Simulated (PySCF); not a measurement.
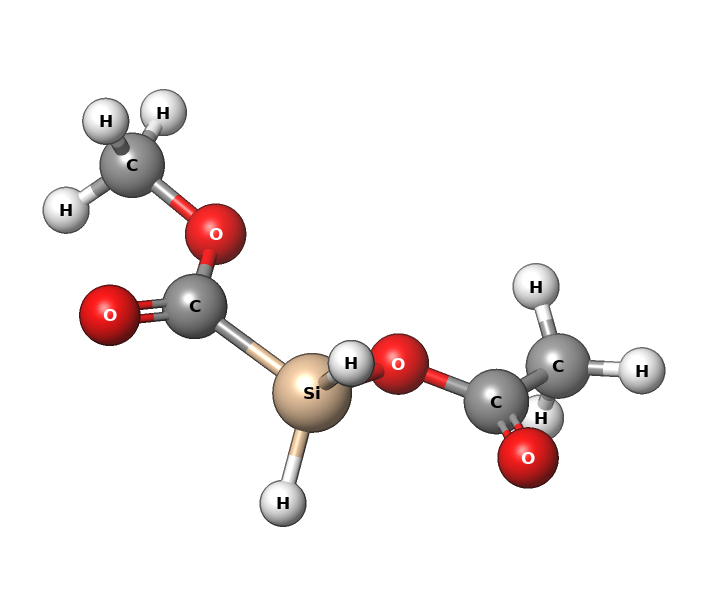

The picture shows a molecular structure as a ball-and-stick model.

The computed structure is the end point of a GFN2-xTB optimisation. No frequency run is at hand to confirm it as a minimum.

**Give the formula.**

C₄H₈O₄Si, 17 atoms: 4 carbon, 8 hydrogen, 4 oxygen and 1 silicon.

**How many bonds of each kind are drawn?**

6 C–H, 5 C–O, 2 Si–H, 1 C–Si, 1 O–Si, 1 C–C.

**Describe its rings.**

It has no ring.

**Give a SMILES string for it.**

COC(=O)[SiH2]OC(C)=O

**Name functional groups in it.**

Among them: Si–H bond, Si–O bond.

The parts below concern this one geometry. Atoms keep their numbers from picture to picture.

### Shape

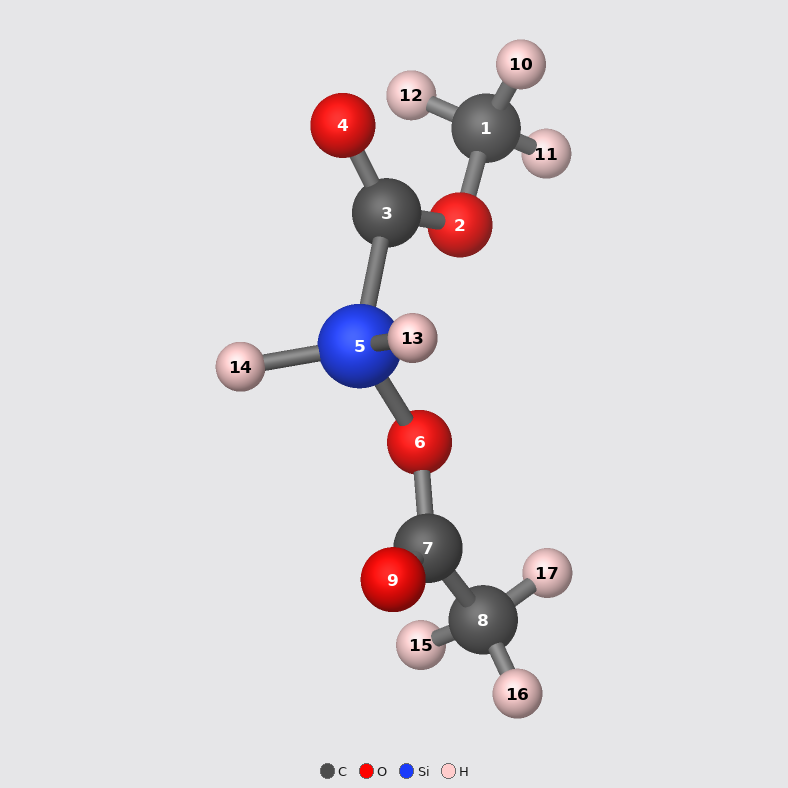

Numbered structure. No frequency run is at hand to confirm it as a minimum.

**What is the geometry at Si5?**

Si5 has 4 neighbours (C3 at 1.91, O6 at 1.65, H13 at 1.46, H14 at 1.46 Å); the arrangement is tetrahedral.

**What is the geometry at C3?**

C3 has 3 neighbours (O2 at 1.33, O4 at 1.21, Si5 at 1.91 Å); the arrangement is trigonal planar.

**How are the neighbours of atom 1 arranged?**

C1 has 4 neighbours (O2 at 1.42, H10 at 1.09, H11 at 1.09, H12 at 1.09 Å); the arrangement is tetrahedral.

**What is the geometry at O6?**

O6 has 2 neighbours (Si5 at 1.65, C7 at 1.34 Å); the arrangement is bent.

**What is the dihedral angle O2–C3–Si5–O6?**

12° in size, that is syn (eclipsed).

### NMR shielding

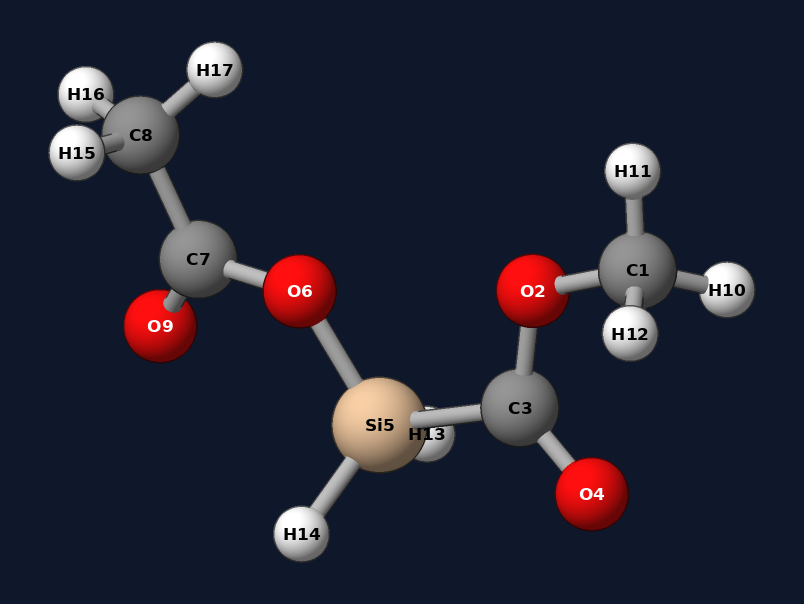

No frequency run is at hand to confirm it as a minimum. Method: GIAO PBE0/pcSseg-1 NMR shielding, non-relativistic, gas phase (PySCF 2.14.0). Principal shieldings σ11 ≤ σ22 ≤ σ33, span Ω = σ33 − σ11, skew κ = 3(σiso − σ22)/Ω.

Give the shielding tensors of the Si atoms.

```tsv
atom	σ11	σ22	σ33	σiso	Ω	κ
Si5	359.5	390.0	454.5	401.4	95.0	0.36
```

Shieldings and span in ppm.

### Electronic properties

No frequency run is at hand to confirm it as a minimum. Properties computed with PBE0/def2-SVPD, gas phase (PySCF 2.14.0). Excitations: vertical, linear response.

**What is the HOMO energy (Kohn–Sham orbital)?**

−7.99 eV.

**What is the dipole moment?**

3.55 D.

**Give the lowest vertical singlet excitation at this level.**

5.11 eV.

**Estimate the LUMO energy (Kohn–Sham orbital).**

−0.84 eV.

### Quadrupole coupling

No frequency run is at hand to confirm it as a minimum. Electric field gradients from the ground-state density, PBE0/pcSseg-1 (PySCF 2.14.0), non-relativistic apart from any core potentials.

Give the largest field-gradient component, the quadrupole coupling constant and the asymmetry for 17O at O2 (Q = −25.6 mb), 17O at O4 (Q = −25.6 mb), 17O at O6 (Q = −25.6 mb), 17O at O9 (Q = −25.6 mb).

```json
{"atom": "O2", "V_zz (a.u.)": "1.709", "e²qQ/h (MHz)": "−10.28", "η": "0.26"}
{"atom": "O4", "V_zz (a.u.)": "−1.579", "e²qQ/h (MHz)": "9.50", "η": "0.30"}
{"atom": "O6", "V_zz (a.u.)": "1.385", "e²qQ/h (MHz)": "−8.33", "η": "0.12"}
{"atom": "O9", "V_zz (a.u.)": "−1.611", "e²qQ/h (MHz)": "9.69", "η": "0.25"}
```

### Polarisability

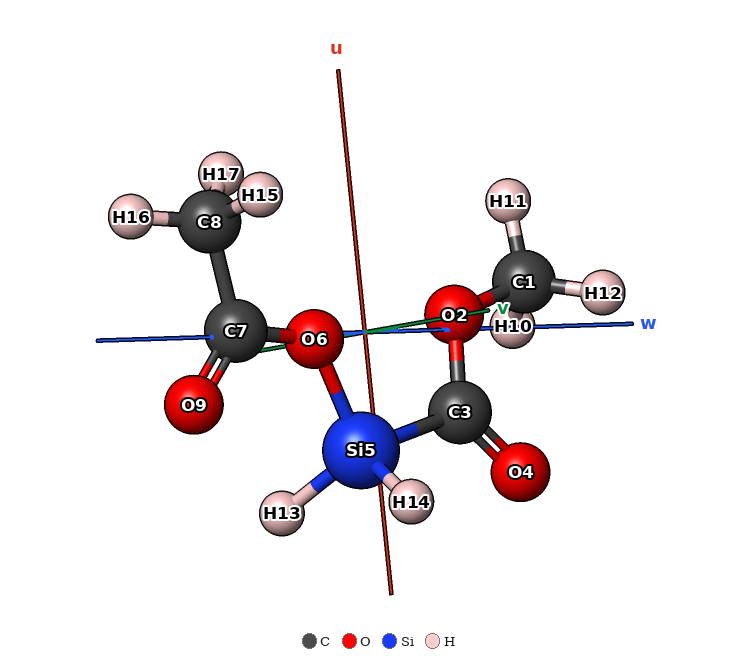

The lines u, v and w are the principal axes of the static dipole polarisability. No frequency run is at hand to confirm it as a minimum. Level of theory: PBE0/def2-SVPD (PySCF 2.14.0).

**Along which axis is the molecule most polarisable, and along which least?**

Most along w (nearly parallel to the O6–C7 bond), least along v.

**Give the three principal values.**

u 91.0, v 66.1, w 103.4 bohr³; mean 86.8, anisotropy 32.9 bohr³.

The geometry is semi-empirical. Around Si such bond lengths and angles can be off by a tenth of an ångström or more and by several degrees, and values that hang on the shape move with them.

Wall-clock times with 17 atoms in the input: PBE0/pcSseg-1 NMR shielding, 2.2 min; TDDFT PBE0/def2-SVPD, 3.1 min. They ran on one thread (processor not recorded). The times give a sense of scale, and aren't a controlled comparison.
